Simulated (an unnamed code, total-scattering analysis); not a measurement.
**amorphous 20GeSe-80Sb2Se3 (mol %): neutron diffraction with isotope substitution**

Two samples of amorphous 20GeSe-80Sb2Se3 (mol %) (Ge 4.5, Sb 36.4, Se 59.1 atom %; 300 K, fixed volume (mean pressure 1.6 GPa); ρ₀ = 0.0337 Å⁻³) differ only in the isotope of Se: 76Se (b = 12.2 fm) and 82Se (b = 6.34 fm). Other lengths: Ge 8.185, Sb 5.57 fm. The data are simulated by ab initio molecular dynamics with the unnamed code (PBE, plane waves, PAW set soft_1, Langevin thermostat, no spin, fixed volume). The average runs over 2.97 ps of 66 atoms, so shells between rare elements are rough. Mean temperature 298 K, largest m.s.d. 0.27 Å², energy drift -3 meV an atom (last third less first, no steady trend), Langevin friction 10 ps⁻¹; the first quarter of the run is discarded. Preparation: atoms packed at random with minimum distances, then 2.3 ps at 1500 K, 2.4 ps at 930 K and 2.5 ps at 500 K with a cheaper basis and a friction of 10 ps⁻¹ (mean temperature of the first stage 1502 K), too short to forget the start in full. So short a stretch relaxes bonds and nearest shells but still remembers its start. It is rigid on the time of the run. Its Ge–Sb bonds (1.3 per Ge) come largely from the quick preparation; the real material is better ordered chemically. A cell quenched within picoseconds keeps more over- and under-coordinated atoms than a real glass or film, so this is a model of such a quench. The partials come from the cell's reciprocal vectors below 4 Å⁻¹ and from g(r) above; absorption, incoherent and inelastic scattering are left out. F(Q) = Σ ci cj bi bj (Sij − 1), in barn per steradian and atom:

| Q (Å⁻¹) | 76Se | 82Se | difference |
| --- | --- | --- | --- |
| 0.6 | -0.947 | -0.352 | -0.594 |
| 0.9 | -0.916 | -0.317 | -0.599 |
| 1.2 | -0.853 | -0.305 | -0.547 |
| 1.5 | -0.473 | -0.226 | -0.247 |
| 1.8 | -0.167 | -0.130 | -0.037 |
| 2.1 | 0.314 | 0.110 | 0.204 |
| 2.4 | 0.325 | 0.130 | 0.195 |
| 2.7 | -0.062 | 0.020 | -0.082 |
| 3.0 | -0.180 | -0.050 | -0.130 |
| 3.3 | 0.178 | 0.083 | 0.095 |
| 3.6 | 0.188 | 0.049 | 0.139 |
| 3.9 | -0.124 | -0.069 | -0.055 |
| 4.2 | -0.185 | -0.080 | -0.104 |
| 4.5 | -0.051 | -0.021 | -0.030 |
| 4.8 | 0.024 | 0.018 | 0.007 |
| 5.1 | 0.055 | 0.037 | 0.018 |
| 5.4 | 0.095 | 0.044 | 0.051 |
| 5.7 | 0.052 | 0.017 | 0.035 |
| 6.0 | -0.043 | -0.021 | -0.022 |
| 6.3 | -0.059 | -0.030 | -0.028 |
| 6.6 | -0.021 | -0.016 | -0.005 |
| 6.9 | -0.011 | -0.006 | -0.005 |
| 7.2 | -0.008 | 0.003 | -0.011 |
| 7.5 | 0.016 | 0.016 | 0.000 |
| 7.8 | 0.036 | 0.020 | 0.016 |
| 8.1 | 0.028 | 0.009 | 0.019 |
| 8.4 | -0.003 | -0.007 | 0.004 |
| 8.7 | -0.025 | -0.016 | -0.009 |
| 9.0 | -0.023 | -0.012 | -0.012 |
| 9.3 | -0.012 | -0.003 | -0.010 |
| 9.6 | 0.003 | 0.006 | -0.003 |
| 9.9 | 0.021 | 0.011 | 0.010 |
| 10.2 | 0.020 | 0.009 | 0.011 |
| 10.5 | -0.001 | 0.000 | -0.001 |
| 10.8 | -0.014 | -0.007 | -0.007 |

The first difference in real space, ΔG(r), in barn (from the pair functions, so without the broadening of a finite Q range):

first difference G(r), r (Å) and value: 1.78 -0.536, 1.86 -0.536, 1.94 -0.536, 2.02 -0.536, 2.10 -0.536, 2.18 -0.536, 2.26 -0.518, 2.34 -0.242, 2.42 0.077, 2.50 -0.086, 2.58 -0.001, 2.66 0.256, 2.74 0.144, 2.82 -0.090, 2.90 -0.174, 2.98 -0.214, 3.06 -0.171, 3.14 -0.151, 3.22 -0.055, 3.30 0.038, 3.38 0.074, 3.46 0.118, 3.54 0.125, 3.62 0.156, 3.70 0.229, 3.78 0.337, 3.86 0.372, 3.94 0.357, 4.02 0.312, 4.10 0.279, 4.18 0.199, 4.26 0.072, 4.34 -0.007, 4.42 0.014, 4.50 -0.063, 4.58 -0.078, 4.66 -0.122, 4.74 -0.138, 4.82 -0.138, 4.90 -0.142, 4.98 -0.156

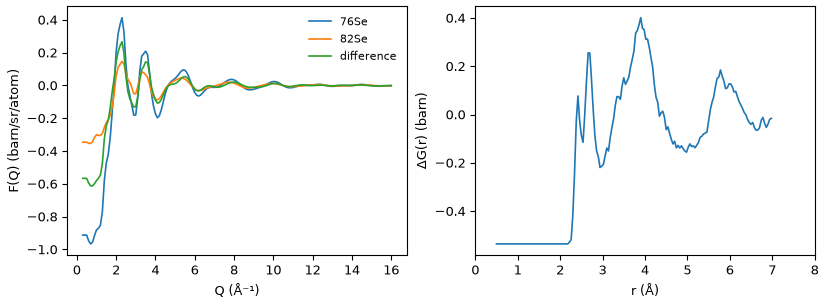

**Question.** Which pairs survive in the difference, and what is the first shell of Se?

Pairs without Se cancel. ΔG(r) = Σ W [g(r) − 1] with W = 2 c(Se) c(j) b(j) Δb, and c(Se)² (b₁² − b₂²) for Se–Se: Se–Ge 0.0258, Se–Sb 0.1403, Se–Se 0.3794 barn. At small r, ΔG → −ΣW = -0.545; in this finite cell the Se–Se term carries (N − 1)/N with N = 39 atoms of Se, which gives -0.536.

The first feature holds Se–Se (2.41 Å, 0.3 neighbours by the coordinates), Ge–Se (2.43 Å, 0.2 neighbours by the coordinates) and Sb–Se (2.68 Å, 2.0 neighbours by the coordinates) together, so its area gives only their weighted sum.

Shells of Se from the coordinates: Se–Se at 2.41 Å, 0.3 neighbours to 2.70 Å; Ge–Se at 2.43 Å, 0.2 neighbours to 3.20 Å; Sb–Se at 2.68 Å, 2.0 neighbours to 3.18 Å, a soft count (first peaks with a usable minimum only).

Measured cost of this study's runs, whether or not they are used above (unnamed code, PBE, GeSb8Se13, 66 atoms, k-mesh 1×1×1), all on 1 × NVIDIA GB200 (shared by up to 3 runs) with 16 threads of Arm Neoverse V2, shared host:

| run | cutoff | wall time |
| --- | --- | --- |
| dynamics of 664 steps | 300 eV | 5 min |
| dynamics of 685 steps | 300 eV | 5.2 min |
| dynamics of 725 steps | 300 eV | 4.8 min |
| dynamics of 1500 steps | 420 eV | 15 min |
